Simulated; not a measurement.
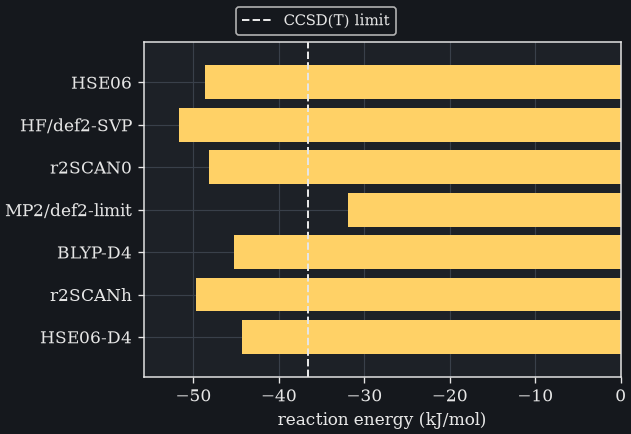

Electronic reaction energy of C₂H₉NO₂Zr (C[O][Zr]([CH3])([NH2])[OH]) + HF (F) → CH₆FNOZr ([CH3][Zr]([NH2])([OH])[F]) + CH₄O (CO) (SMILES in brackets) at several levels (functionals in def2-TZVPP unless a basis is named), isolated molecules at PBE0-D4 triple-zeta geometries, minima by their frequencies, no zero-point or thermal terms. The line is frozen-core CCSD(T) at the basis limit (MP2 extrapolated from triple and quadruple zeta, plus CCSD(T) less MP2 in a smaller set). No dispersion term is added to HSE06, r2SCAN0 and r2SCANh. The distance of HF/def2-SVP to the limit includes basis error. Core potentials past Kr.

Q: What range do the values span, the line included?

A: From −51.7 kJ/mol (HF/def2-SVP) to −31.9 kJ/mol (MP2/def2-limit).

Q: What do zero-point energy and temperature add?

A: Zero-point change 6.9 kJ/mol; at 298.15 K and 1 bar the CCSD(T) limit plus thermal terms gives an enthalpy of reaction of −33.8 and a free energy of −32.8 kJ/mol (harmonic PBE0-D4 modes, ideal gas).

Known limits of this run: outer-core shells are correlated without core-valence functions, which makes the correlated values less sure; one conformer of each flexible molecule.
